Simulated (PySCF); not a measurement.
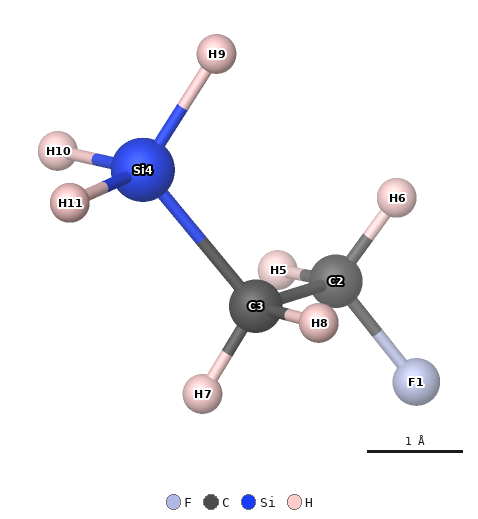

Fig. 1: The structure as given in the input (ball-and-stick view, seen at a tilt; atoms are numbered from 1 in the order of the input). Bond lengths as drawn: C–C 1.51 Å, C–F 1.38 Å, C–H 1.09 Å, C–Si 1.90 Å and H–Si 1.46 Å.

Geometry relaxation of C₂H₇FSi

System: C₂H₇FSi, SMILES FCC[SiH3].
Method: PBE0-D3(BJ)/def2-SVP geometry optimisation from a GFN2-xTB Hessian, gas phase (PySCF 2.14.0).

Input file:
```
{"job": {"kind": "geom", "xc": "PBE0", "basis": "def2-SVP", "d3": "d3bj", "grid": 1, "maxiter": 40}, "charge": 0, "multiplicity": 1}
F     -2.482345     0.264428    -0.861501
C     -1.341953    -0.277419    -0.305873
C     -0.128795     0.561471    -0.642589
Si     1.469991    -0.151911     0.100438
H     -1.259725    -1.292399    -0.707404
H     -1.520027    -0.321775     0.773237
H     -0.043198     0.629830    -1.728331
H     -0.295237     1.576582    -0.278347
H      1.343174    -0.205289     1.558083
H      1.684727    -1.502451    -0.422774
H      2.578814     0.721604    -0.280024
```

The first line tells a small driver script what to run in PySCF; the rest is the geometry in Å.

Launched with:
```bash
OMP_NUM_THREADS=1 python <driver script> task.json out
```

The program's output:
```
step      E/eV     max force
  0    -12767.75995   0.9859
  1    -12767.81442   0.1396
  2    -12767.81622   0.0203
```

Trajectory as extended XYZ (Å, eV, eV/Å), 3 frames, from step=0 to step=2:
```
11
Properties=species:S:1:pos:R:3:forces:R:3 step=0 energy=-12767.75995
F    -2.4823    0.2644   -0.8615    0.0010   0.1450  -0.0960
C    -1.3420   -0.2774   -0.3059   -0.3270   0.4340  -0.3430
C    -0.1288    0.5615   -0.6426   -0.1440  -0.6300   0.3880
Si    1.4700   -0.1519    0.1004   -0.7320   0.4880  -0.4450
H    -1.2597   -1.2924   -0.7074    0.1880  -0.3440   0.0310
H    -1.5200   -0.3218    0.7732    0.1340  -0.1400   0.3430
H    -0.0432    0.6298   -1.7283    0.1470  -0.0060  -0.3860
H    -0.2952    1.5766   -0.2783    0.0490   0.3670   0.1830
H     1.3432   -0.2053    1.5581    0.0080  -0.0520   0.5970
H     1.6847   -1.5025   -0.4228    0.1420  -0.5550  -0.1720
H     2.5788    0.7216   -0.2800    0.5340   0.2920  -0.0980
11
Properties=species:S:1:pos:R:3:forces:R:3 step=1 energy=-12767.81442
F    -2.4963    0.2982   -0.8847    0.0280  -0.0110   0.0110
C    -1.3824   -0.2709   -0.3162    0.0450  -0.0990   0.0730
C    -0.1499    0.5408   -0.6339    0.0100   0.1180  -0.0740
Si    1.4616   -0.1337    0.0869    0.0300  -0.0920   0.0630
H    -1.2853   -1.3040   -0.7000   -0.0310   0.0580  -0.0020
H    -1.5432   -0.3342    0.7766   -0.0210   0.0200  -0.0590
H    -0.0362    0.6140   -1.7310    0.0130  -0.0070   0.0630
H    -0.2901    1.5736   -0.2659    0.0270  -0.0580  -0.0150
H     1.3810   -0.2069    1.5807   -0.0210   0.0130  -0.0290
H     1.7313   -1.5152   -0.4252   -0.0240   0.0310  -0.0040
H     2.6150    0.7410   -0.2823   -0.0570   0.0280  -0.0270
11
Properties=species:S:1:pos:R:3:forces:R:3 step=2 energy=-12767.81622
F    -2.4909    0.3007   -0.8851    0.0020  -0.0070   0.0040
C    -1.3789   -0.2717   -0.3149    0.0040   0.0090  -0.0060
C    -0.1457    0.5391   -0.6323   -0.0130  -0.0030  -0.0010
Si    1.4613   -0.1407    0.0913   -0.0030   0.0140  -0.0100
H    -1.2870   -1.3027   -0.7010   -0.0050   0.0050  -0.0010
H    -1.5446   -0.3324    0.7757   -0.0040   0.0030  -0.0060
H    -0.0274    0.6110   -1.7274    0.0080  -0.0030   0.0130
H    -0.2809    1.5704   -0.2631    0.0100  -0.0120  -0.0010
H     1.3774   -0.2077    1.5838    0.0030   0.0000  -0.0110
H     1.7297   -1.5186   -0.4271    0.0010   0.0120   0.0060
H     2.5924    0.7554   -0.2949   -0.0020  -0.0170   0.0110
```

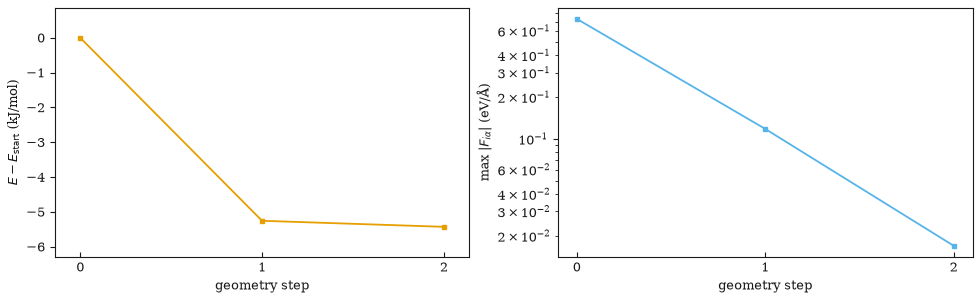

Fig. 2: Progress of the relaxation, step by step (steps are counted from 0).

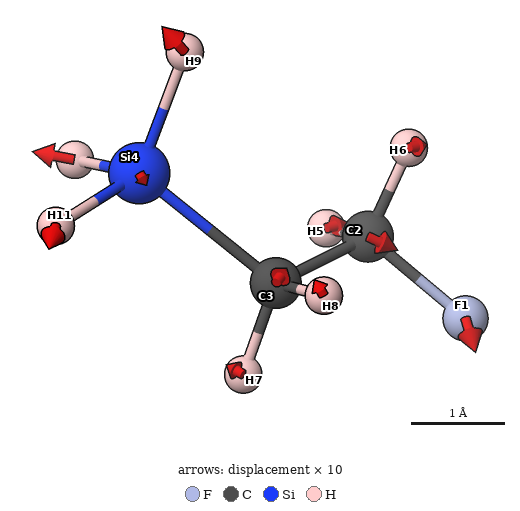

Fig. 3: The starting structure with the displacements as red arrows, magnified 10 times (ball-and-stick view, seen at a tilt). The two geometries are laid on each other by the best rigid fit. The largest move after the best rigid fit is that of H10, 0.048 Å. By element the largest moves are H 0.048 Å, F 0.044 Å, C 0.038 Å, Si 0.017 Å. Among the contacts that change: Si4–H10 1.464 → 1.496 Å, Si4–H11 1.462 → 1.494 Å, C3–Si4 1.902 → 1.889 Å, C2–H5 1.095 → 1.105 Å. Among the angles that change: C2–C3–Si4 112.3° → 114.9°, Si4–C3–H7 110.3° → 108.2°. The energy falls by 5.43 kJ/mol in 2 geometry steps. The largest force component goes from 0.73 to 0.017 eV/Å. (Atoms are counted from 1 in the order of the input.)

Key numbers:

```tsv
quantity	value
outcome	converged
total energy	−469.208596 hartree
hardware	1 CPU thread, shared host
wall time	6.5 s
peak memory	0.38 GiB
```

Hardware: one thread of Arm Neoverse V2. The machine was shared with other jobs.
